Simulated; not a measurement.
## Molecular dynamics of GaNH4 (part 1 of 5)

- system: GaNH4
- method: RKS BHLYP-D4/def2-SVP

It belongs to a series of runs on one base structure; here: dynamics from the start. Figures and captions count atoms from 1; the log counts them from 0 in places.

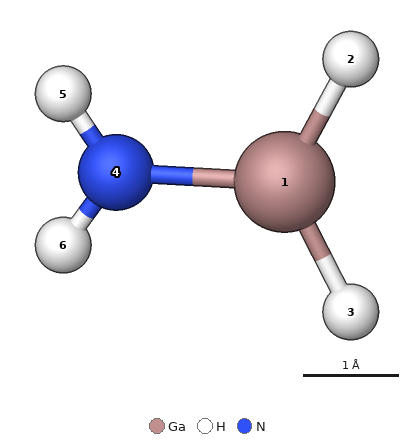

*The starting structure (ball-and-stick view, seen at a tilt; atoms are numbered from 1 in the order of the input). Sticks mark near contacts.*

### Input
```yaml
crystal:
  periodic: [false, false, false]
  atoms:
    - { symbol: Ga, position_ang: [-0.02079, 2.0e-05, -0.011994] }
    - { symbol: H, position_ang: [-0.066786, -0.415715, 1.489208] }
    - { symbol: H, position_ang: [1.256287, 0.415786, -0.802428] }
    - { symbol: "N", position_ang: [-1.585955, -2.1e-05, -0.915668] }
    - { symbol: H, position_ang: [-2.473718, -0.248939, -0.513552] }
    - { symbol: H, position_ang: [-1.681539, 0.248868, -1.885566] }
basis:
  gaussian: { orbitals: def2-SVP }
hamiltonian:
  xc: { name: BHLYP }
  dispersion: d4
md:
  timestep: 0.5
  n_steps: 166
  ensemble: nve
  temperature: 300.0
  initial_velocities: maxwell_boltzmann
  seed: 875021
```

Machine: 1 thread of Arm Neoverse V1, 24 GiB of memory available, shared host.

Run as:
```bash
dft run input.yaml --threads 1 --pin off --max-ram 2048MiB --backend cpu --events-out ev --progress --plain --runs-dir out
```

### The program's output
```
Engine: dft, aarch64-unknown-linux-gnu
Functional definition: BHLYP
  parameter a = 0.5
  exchange = (1 - a)*b88_x + a*exact_x
  correlation = lyp_c
718 factors; integrals over basis functions are off by at most 4.4e-4 eV
mean field evaluation 1: about -53919.1896 eV, gradient 4.8e1 eV
mean field evaluation 2: about -53914.3740 eV, gradient 6.4e1 eV
mean field evaluation 4: about -53923.7090 eV, gradient 6.7e-1 eV
mean field evaluation 8: about -53923.7256 eV, gradient 7.1e-2 eV
mean field -53923.72560830 eV, -1981.6603652909 hartree, gradient 2.1e-5 eV, S^2 0.000000; 0 other end points of the search recorded, 0 dependent functions left out
the calculation of the forces begins
reference -53923.72575796 eV, -1981.6603707908 hartree; 21, 21 occupied and 45, 45 virtual orbitals, 718 factors
md step     0: t =     0.00 fs  T =   300.0 K  F+E_penalty+E_count = -53923.82116444 eV  E_kin = 0.155112 eV  conserved = -53923.66605244 eV  (24 SCF iters)
these checks for a lower state are left out or cut short: starts, cluster_reference, orbital_swaps, neighbouring_geometries, increment
718 factors; integrals over basis functions are off by at most 4.6e-4 eV
mean field evaluation 16: about -53923.7042 eV, gradient 8.9e-1 eV
mean field -53923.72147417 eV, -1981.6602133645 hartree, gradient 8.4e-6 eV, S^2 0.000000; 0 other end points of the search recorded, 0 dependent functions left out
the calculation of the forces begins
reference -53923.72162430 eV, -1981.6602188819 hartree; 21, 21 occupied and 45, 45 virtual orbitals, 718 factors
md step     1: t =     0.50 fs  T =   291.8 K  F+E_penalty+E_count = -53923.81684576 eV  E_kin = 0.150893 eV  conserved = -53923.66595306 eV  (29 SCF iters)
[... from here on the SCF iterations and repeated set-up lines of each step are left out, up to the last step ...]
md step     2: t =     1.00 fs  T =   269.8 K  F+E_penalty+E_count = -53923.80524940 eV  E_kin = 0.139497 eV  conserved = -53923.66575225 eV  (29 SCF iters)
md step     3: t =     1.50 fs  T =   239.6 K  F+E_penalty+E_count = -53923.78943096 eV  E_kin = 0.123908 eV  conserved = -53923.66552317 eV  (24 SCF iters)
md step     4: t =     2.00 fs  T =   208.1 K  F+E_penalty+E_count = -53923.77293650 eV  E_kin = 0.107601 eV  conserved = -53923.66533515 eV  (23 SCF iters)
md step     5: t =     2.50 fs  T =   180.8 K  F+E_penalty+E_count = -53923.75871499 eV  E_kin = 0.093484 eV  conserved = -53923.66523120 eV  (24 SCF iters)
md step     6: t =     3.00 fs  T =   160.9 K  F+E_penalty+E_count = -53923.74839841 eV  E_kin = 0.083172 eV  conserved = -53923.66522606 eV  (24 SCF iters)
md step     7: t =     3.50 fs  T =   148.5 K  F+E_penalty+E_count = -53923.74207627 eV  E_kin = 0.076776 eV  conserved = -53923.66529991 eV  (24 SCF iters)
md step     8: t =     4.00 fs  T =   141.6 K  F+E_penalty+E_count = -53923.73860683 eV  E_kin = 0.073201 eV  conserved = -53923.66540621 eV  (24 SCF iters)
md step     9: t =     4.50 fs  T =   137.1 K  F+E_penalty+E_count = -53923.73635899 eV  E_kin = 0.070874 eV  conserved = -53923.66548487 eV  (24 SCF iters)
md step    10: t =     5.00 fs  T =   132.8 K  F+E_penalty+E_count = -53923.73414963 eV  E_kin = 0.068662 eV  conserved = -53923.66548738 eV  (24 SCF iters)
md step    11: t =     5.50 fs  T =   128.8 K  F+E_penalty+E_count = -53923.73197819 eV  E_kin = 0.066572 eV  conserved = -53923.66540629 eV  (24 SCF iters)
md step    12: t =     6.00 fs  T =   127.3 K  F+E_penalty+E_count = -53923.73111288 eV  E_kin = 0.065822 eV  conserved = -53923.66529088 eV  (24 SCF iters)
md step    13: t =     6.50 fs  T =   131.7 K  F+E_penalty+E_count = -53923.73331505 eV  E_kin = 0.068087 eV  conserved = -53923.66522807 eV  (23 SCF iters)
md step    14: t =     7.00 fs  T =   143.6 K  F+E_penalty+E_count = -53923.73951471 eV  E_kin = 0.074225 eV  conserved = -53923.66528974 eV  (23 SCF iters)
md step    15: t =     7.50 fs  T =   161.0 K  F+E_penalty+E_count = -53923.74874020 eV  E_kin = 0.083262 eV  conserved = -53923.66547782 eV  (23 SCF iters)
md step    16: t =     8.00 fs  T =   178.6 K  F+E_penalty+E_count = -53923.75808512 eV  E_kin = 0.092363 eV  conserved = -53923.66572203 eV  (23 SCF iters)
md step    17: t =     8.50 fs  T =   189.3 K  F+E_penalty+E_count = -53923.76380010 eV  E_kin = 0.097882 eV  conserved = -53923.66591784 eV  (24 SCF iters)
md step    18: t =     9.00 fs  T =   187.4 K  F+E_penalty+E_count = -53923.76288164 eV  E_kin = 0.096894 eV  conserved = -53923.66598748 eV  (29 SCF iters)
md step    19: t =     9.50 fs  T =   170.9 K  F+E_penalty+E_count = -53923.75428103 eV  E_kin = 0.088370 eV  conserved = -53923.66591070 eV  (25 SCF iters)
md step    20: t =    10.00 fs  T =   142.2 K  F+E_penalty+E_count = -53923.73924400 eV  E_kin = 0.073524 eV  conserved = -53923.66572003 eV  (24 SCF iters)
md step    21: t =    10.50 fs  T =   107.0 K  F+E_penalty+E_count = -53923.72081772 eV  E_kin = 0.055339 eV  conserved = -53923.66547831 eV  (23 SCF iters)
md step    22: t =    11.00 fs  T =    72.7 K  F+E_penalty+E_count = -53923.70286180 eV  E_kin = 0.037608 eV  conserved = -53923.66525430 eV  (23 SCF iters)
md step    23: t =    11.50 fs  T =    46.1 K  F+E_penalty+E_count = -53923.68894482 eV  E_kin = 0.023838 eV  conserved = -53923.66510649 eV  (22 SCF iters)
md step    24: t =    12.00 fs  T =    31.6 K  F+E_penalty+E_count = -53923.68141738 eV  E_kin = 0.016348 eV  conserved = -53923.66506905 eV  (23 SCF iters)
md step    25: t =    12.50 fs  T =    30.4 K  F+E_penalty+E_count = -53923.68088125 eV  E_kin = 0.015739 eV  conserved = -53923.66514265 eV  (23 SCF iters)
md step    26: t =    13.00 fs  T =    40.4 K  F+E_penalty+E_count = -53923.68619980 eV  E_kin = 0.020909 eV  conserved = -53923.66529127 eV  (23 SCF iters)
md step    27: t =    13.50 fs  T =    57.3 K  F+E_penalty+E_count = -53923.69508405 eV  E_kin = 0.029633 eV  conserved = -53923.66545098 eV  (24 SCF iters)
md step    28: t =    14.00 fs  T =    76.5 K  F+E_penalty+E_count = -53923.70508769 eV  E_kin = 0.039531 eV  conserved = -53923.66555642 eV  (24 SCF iters)
md step    29: t =    14.50 fs  T =    94.8 K  F+E_penalty+E_count = -53923.71459574 eV  E_kin = 0.049020 eV  conserved = -53923.66557612 eV  (24 SCF iters)
md step    30: t =    15.00 fs  T =   111.7 K  F+E_penalty+E_count = -53923.72327585 eV  E_kin = 0.057741 eV  conserved = -53923.66553526 eV  (24 SCF iters)
md step    31: t =    15.50 fs  T =   128.0 K  F+E_penalty+E_count = -53923.73167467 eV  E_kin = 0.066173 eV  conserved = -53923.66550151 eV  (24 SCF iters)
md step    32: t =    16.00 fs  T =   144.4 K  F+E_penalty+E_count = -53923.74019305 eV  E_kin = 0.074657 eV  conserved = -53923.66553630 eV  (23 SCF iters)
md step    33: t =    16.50 fs  T =   159.6 K  F+E_penalty+E_count = -53923.74818039 eV  E_kin = 0.082536 eV  conserved = -53923.66564479 eV  (23 SCF iters)
md step    34: t =    17.00 fs  T =   170.4 K  F+E_penalty+E_count = -53923.75386676 eV  E_kin = 0.088095 eV  conserved = -53923.66577142 eV  (23 SCF iters)
md step    35: t =    17.50 fs  T =   172.9 K  F+E_penalty+E_count = -53923.75521155 eV  E_kin = 0.089373 eV  conserved = -53923.66583871 eV  (23 SCF iters)
md step    36: t =    18.00 fs  T =   164.9 K  F+E_penalty+E_count = -53923.75108349 eV  E_kin = 0.085285 eV  conserved = -53923.66579849 eV  (23 SCF iters)
md step    37: t =    18.50 fs  T =   147.7 K  F+E_penalty+E_count = -53923.74202387 eV  E_kin = 0.076369 eV  conserved = -53923.66565480 eV  (23 SCF iters)
md step    38: t =    19.00 fs  T =   125.3 K  F+E_penalty+E_count = -53923.73022242 eV  E_kin = 0.064771 eV  conserved = -53923.66545122 eV  (23 SCF iters)
md step    39: t =    19.50 fs  T =   103.6 K  F+E_penalty+E_count = -53923.71883025 eV  E_kin = 0.053578 eV  conserved = -53923.66525242 eV  (23 SCF iters)
md step    40: t =    20.00 fs  T =    88.7 K  F+E_penalty+E_count = -53923.71095941 eV  E_kin = 0.045844 eV  conserved = -53923.66511544 eV  (23 SCF iters)
md step    41: t =    20.50 fs  T =    84.5 K  F+E_penalty+E_count = -53923.70876612 eV  E_kin = 0.043690 eV  conserved = -53923.66507649 eV  (25 SCF iters)
md step    42: t =    21.00 fs  T =    92.3 K  F+E_penalty+E_count = -53923.71286911 eV  E_kin = 0.047727 eV  conserved = -53923.66514204 eV  (23 SCF iters)
md step    43: t =    21.50 fs  T =   110.2 K  F+E_penalty+E_count = -53923.72224457 eV  E_kin = 0.056957 eV  conserved = -53923.66528738 eV  (23 SCF iters)
md step    44: t =    22.00 fs  T =   133.8 K  F+E_penalty+E_count = -53923.73462402 eV  E_kin = 0.069162 eV  conserved = -53923.66546161 eV  (24 SCF iters)
md step    45: t =    22.50 fs  T =   158.0 K  F+E_penalty+E_count = -53923.74730460 eV  E_kin = 0.081702 eV  conserved = -53923.66560216 eV  (24 SCF iters)
md step    46: t =    23.00 fs  T =   178.8 K  F+E_penalty+E_count = -53923.75812676 eV  E_kin = 0.092467 eV  conserved = -53923.66565982 eV  (24 SCF iters)
md step    47: t =    23.50 fs  T =   194.6 K  F+E_penalty+E_count = -53923.76622120 eV  E_kin = 0.100593 eV  conserved = -53923.66562785 eV  (24 SCF iters)
md step    48: t =    24.00 fs  T =   206.1 K  F+E_penalty+E_count = -53923.77209847 eV  E_kin = 0.106548 eV  conserved = -53923.66555090 eV  (24 SCF iters)
md step    49: t =    24.50 fs  T =   215.5 K  F+E_penalty+E_count = -53923.77693829 eV  E_kin = 0.111430 eV  conserved = -53923.66550809 eV  (24 SCF iters)
md step    50: t =    25.00 fs  T =   224.1 K  F+E_penalty+E_count = -53923.78141725 eV  E_kin = 0.115862 eV  conserved = -53923.66555517 eV  (23 SCF iters)
md step    51: t =    25.50 fs  T =   230.5 K  F+E_penalty+E_count = -53923.78486557 eV  E_kin = 0.119181 eV  conserved = -53923.66568418 eV  (24 SCF iters)
md step    52: t =    26.00 fs  T =   231.2 K  F+E_penalty+E_count = -53923.78538215 eV  E_kin = 0.119557 eV  conserved = -53923.66582502 eV  (29 SCF iters)
md step    53: t =    26.50 fs  T =   222.4 K  F+E_penalty+E_count = -53923.78089203 eV  E_kin = 0.115003 eV  conserved = -53923.66588932 eV  (29 SCF iters)
md step    54: t =    27.00 fs  T =   202.4 K  F+E_penalty+E_count = -53923.77048657 eV  E_kin = 0.104664 eV  conserved = -53923.66582276 eV  (29 SCF iters)
md step    55: t =    27.50 fs  T =   173.3 K  F+E_penalty+E_count = -53923.75525813 eV  E_kin = 0.089626 eV  conserved = -53923.66563169 eV  (24 SCF iters)
md step    56: t =    28.00 fs  T =   140.9 K  F+E_penalty+E_count = -53923.73821806 eV  E_kin = 0.072843 eV  conserved = -53923.66537509 eV  (24 SCF iters)
md step    57: t =    28.50 fs  T =   112.7 K  F+E_penalty+E_count = -53923.72339442 eV  E_kin = 0.058257 eV  conserved = -53923.66513711 eV  (23 SCF iters)
md step    58: t =    29.00 fs  T =    95.8 K  F+E_penalty+E_count = -53923.71452382 eV  E_kin = 0.049528 eV  conserved = -53923.66499577 eV  (23 SCF iters)
md step    59: t =    29.50 fs  T =    94.4 K  F+E_penalty+E_count = -53923.71382869 eV  E_kin = 0.048831 eV  conserved = -53923.66499792 eV  (22 SCF iters)
md step    60: t =    30.00 fs  T =   108.6 K  F+E_penalty+E_count = -53923.72127918 eV  E_kin = 0.056134 eV  conserved = -53923.66514525 eV  (23 SCF iters)
md step    61: t =    30.50 fs  T =   133.8 K  F+E_penalty+E_count = -53923.73456615 eV  E_kin = 0.069173 eV  conserved = -53923.66539294 eV  (24 SCF iters)
md step    62: t =    31.00 fs  T =   162.7 K  F+E_penalty+E_count = -53923.74980642 eV  E_kin = 0.084145 eV  conserved = -53923.66566154 eV  (25 SCF iters)
md step    63: t =    31.50 fs  T =   187.5 K  F+E_penalty+E_count = -53923.76278805 eV  E_kin = 0.096927 eV  conserved = -53923.66586155 eV  (24 SCF iters)
md step    64: t =    32.00 fs  T =   202.0 K  F+E_penalty+E_count = -53923.77036125 eV  E_kin = 0.104435 eV  conserved = -53923.66592665 eV  (29 SCF iters)
md step    65: t =    32.50 fs  T =   204.2 K  F+E_penalty+E_count = -53923.77144903 eV  E_kin = 0.105602 eV  conserved = -53923.66584709 eV  (29 SCF iters, 3 dispersion substeps)
md step    66: t =    33.00 fs  T =   196.3 K  F+E_penalty+E_count = -53923.76719266 eV  E_kin = 0.101515 eV  conserved = -53923.66567804 eV  (24 SCF iters, 3 dispersion substeps)
md step    67: t =    33.50 fs  T =   182.9 K  F+E_penalty+E_count = -53923.76010200 eV  E_kin = 0.094588 eV  conserved = -53923.66551351 eV  (24 SCF iters, 3 dispersion substeps)
md step    68: t =    34.00 fs  T =   168.7 K  F+E_penalty+E_count = -53923.75263069 eV  E_kin = 0.087200 eV  conserved = -53923.66543093 eV  (24 SCF iters, 3 dispersion substeps)
md step    69: t =    34.50 fs  T =   155.8 K  F+E_penalty+E_count = -53923.74600538 eV  E_kin = 0.080560 eV  conserved = -53923.66544579 eV  (23 SCF iters, 3 dispersion substeps)
md step    70: t =    35.00 fs  T =   144.0 K  F+E_penalty+E_count = -53923.73998659 eV  E_kin = 0.074476 eV  conserved = -53923.66551092 eV  (23 SCF iters, 3 dispersion substeps)
md step    71: t =    35.50 fs  T =   131.6 K  F+E_penalty+E_count = -53923.73358399 eV  E_kin = 0.068032 eV  conserved = -53923.66555224 eV  (23 SCF iters, 3 dispersion substeps)
md step    72: t =    36.00 fs  T =   117.3 K  F+E_penalty+E_count = -53923.72615351 eV  E_kin = 0.060631 eV  conserved = -53923.66552206 eV  (23 SCF iters, 3 dispersion substeps)
md step    73: t =    36.50 fs  T =   102.0 K  F+E_penalty+E_count = -53923.71815192 eV  E_kin = 0.052735 eV  conserved = -53923.66541732 eV  (23 SCF iters, 3 dispersion substeps)
md step    74: t =    37.00 fs  T =    88.8 K  F+E_penalty+E_count = -53923.71120288 eV  E_kin = 0.045929 eV  conserved = -53923.66527416 eV  (23 SCF iters, 3 dispersion substeps)
md step    75: t =    37.50 fs  T =    82.0 K  F+E_penalty+E_count = -53923.70753988 eV  E_kin = 0.042392 eV  conserved = -53923.66514767 eV  (23 SCF iters, 3 dispersion substeps)
md step    76: t =    38.00 fs  T =    85.2 K  F+E_penalty+E_count = -53923.70914505 eV  E_kin = 0.044056 eV  conserved = -53923.66508875 eV  (23 SCF iters, 3 dispersion substeps)
md step    77: t =    38.50 fs  T =   100.2 K  F+E_penalty+E_count = -53923.71694149 eV  E_kin = 0.051814 eV  conserved = -53923.66512794 eV  (23 SCF iters, 3 dispersion substeps)
md step    78: t =    39.00 fs  T =   125.8 K  F+E_penalty+E_count = -53923.73030677 eV  E_kin = 0.065041 eV  conserved = -53923.66526611 eV  (23 SCF iters, 3 dispersion substeps)
md step    79: t =    39.50 fs  T =   157.8 K  F+E_penalty+E_count = -53923.74706162 eV  E_kin = 0.081589 eV  conserved = -53923.66547304 eV  (24 SCF iters, 3 dispersion substeps)
md step    80: t =    40.00 fs  T =   190.1 K  F+E_penalty+E_count = -53923.76396515 eV  E_kin = 0.098275 eV  conserved = -53923.66569060 eV  (24 SCF iters, 3 dispersion substeps)
md step    81: t =    40.50 fs  T =   216.2 K  F+E_penalty+E_count = -53923.77762772 eV  E_kin = 0.111774 eV  conserved = -53923.66585340 eV  (24 SCF iters, 3 dispersion substeps)
md step    82: t =    41.00 fs  T =   231.4 K  F+E_penalty+E_count = -53923.78555787 eV  E_kin = 0.119649 eV  conserved = -53923.66590896 eV  (24 SCF iters, 3 dispersion substeps)
md step    83: t =    41.50 fs  T =   234.2 K  F+E_penalty+E_count = -53923.78695179 eV  E_kin = 0.121103 eV  conserved = -53923.66584903 eV  (25 SCF iters, 3 dispersion substeps)
md step    84: t =    42.00 fs  T =   226.5 K  F+E_penalty+E_count = -53923.78280457 eV  E_kin = 0.117088 eV  conserved = -53923.66571686 eV  (24 SCF iters, 3 dispersion substeps)
md step    85: t =    42.50 fs  T =   212.1 K  F+E_penalty+E_count = -53923.77523131 eV  E_kin = 0.109646 eV  conserved = -53923.66558544 eV  (24 SCF iters, 3 dispersion substeps)
md step    86: t =    43.00 fs  T =   195.0 K  F+E_penalty+E_count = -53923.76635267 eV  E_kin = 0.100841 eV  conserved = -53923.66551125 eV  (23 SCF iters, 3 dispersion substeps)
md step    87: t =    43.50 fs  T =   177.8 K  F+E_penalty+E_count = -53923.75742919 eV  E_kin = 0.091930 eV  conserved = -53923.66549954 eV  (23 SCF iters, 3 dispersion substeps)
md step    88: t =    44.00 fs  T =   161.0 K  F+E_penalty+E_count = -53923.74875674 eV  E_kin = 0.083247 eV  conserved = -53923.66550971 eV  (23 SCF iters, 3 dispersion substeps)
md step    89: t =    44.50 fs  T =   144.6 K  F+E_penalty+E_count = -53923.74026055 eV  E_kin = 0.074769 eV  conserved = -53923.66549193 eV  (23 SCF iters, 3 dispersion substeps)
md step    90: t =    45.00 fs  T =   129.2 K  F+E_penalty+E_count = -53923.73224919 eV  E_kin = 0.066825 eV  conserved = -53923.66542407 eV  (23 SCF iters, 3 dispersion substeps)
md step    91: t =    45.50 fs  T =   116.9 K  F+E_penalty+E_count = -53923.72576958 eV  E_kin = 0.060446 eV  conserved = -53923.66532351 eV  (23 SCF iters, 3 dispersion substeps)
md step    92: t =    46.00 fs  T =   110.5 K  F+E_penalty+E_count = -53923.72236354 eV  E_kin = 0.057130 eV  conserved = -53923.66523356 eV  (23 SCF iters, 3 dispersion substeps)
md step    93: t =    46.50 fs  T =   112.6 K  F+E_penalty+E_count = -53923.72341314 eV  E_kin = 0.058214 eV  conserved = -53923.66519918 eV  (23 SCF iters, 3 dispersion substeps)
md step    94: t =    47.00 fs  T =   124.1 K  F+E_penalty+E_count = -53923.72943771 eV  E_kin = 0.064190 eV  conserved = -53923.66524770 eV  (23 SCF iters, 3 dispersion substeps)
md step    95: t =    47.50 fs  T =   143.6 K  F+E_penalty+E_count = -53923.73965213 eV  E_kin = 0.074273 eV  conserved = -53923.66537948 eV  (23 SCF iters, 3 dispersion substeps)
md step    96: t =    48.00 fs  T =   167.1 K  F+E_penalty+E_count = -53923.75194392 eV  E_kin = 0.086375 eV  conserved = -53923.66556849 eV  (24 SCF iters, 3 dispersion substeps)
md step    97: t =    48.50 fs  T =   188.6 K  F+E_penalty+E_count = -53923.76328146 eV  E_kin = 0.097514 eV  conserved = -53923.66576720 eV  (24 SCF iters)
md step    98: t =    49.00 fs  T =   202.2 K  F+E_penalty+E_count = -53923.77047284 eV  E_kin = 0.104556 eV  conserved = -53923.66591712 eV  (24 SCF iters)
md step    99: t =    49.50 fs  T =   203.4 K  F+E_penalty+E_count = -53923.77110691 eV  E_kin = 0.105143 eV  conserved = -53923.66596391 eV  (24 SCF iters)
md step   100: t =    50.00 fs  T =   190.6 K  F+E_penalty+E_count = -53923.76440843 eV  E_kin = 0.098528 eV  conserved = -53923.66587998 eV  (24 SCF iters)
md step   101: t =    50.50 fs  T =   166.3 K  F+E_penalty+E_count = -53923.75164911 eV  E_kin = 0.085963 eV  conserved = -53923.66568615 eV  (24 SCF iters)
md step   102: t =    51.00 fs  T =   136.1 K  F+E_penalty+E_count = -53923.73581080 eV  E_kin = 0.070359 eV  conserved = -53923.66545158 eV  (24 SCF iters)
md step   103: t =    51.50 fs  T =   106.8 K  F+E_penalty+E_count = -53923.72051095 eV  E_kin = 0.055245 eV  conserved = -53923.66526592 eV  (24 SCF iters)
md step   104: t =    52.00 fs  T =    84.0 K  F+E_penalty+E_count = -53923.70863756 eV  E_kin = 0.043449 eV  conserved = -53923.66518848 eV  (23 SCF iters)
md step   105: t =    52.50 fs  T =    70.0 K  F+E_penalty+E_count = -53923.70141259 eV  E_kin = 0.036190 eV  conserved = -53923.66522247 eV  (25 SCF iters)
```

Timing: the BHLYP-D4/def2-SVP dynamics run behind this (6 atoms in its input) took 4.9 min (wall time) on one thread of Arm Neoverse V1. The machine was shared with other jobs. The program was a development build.
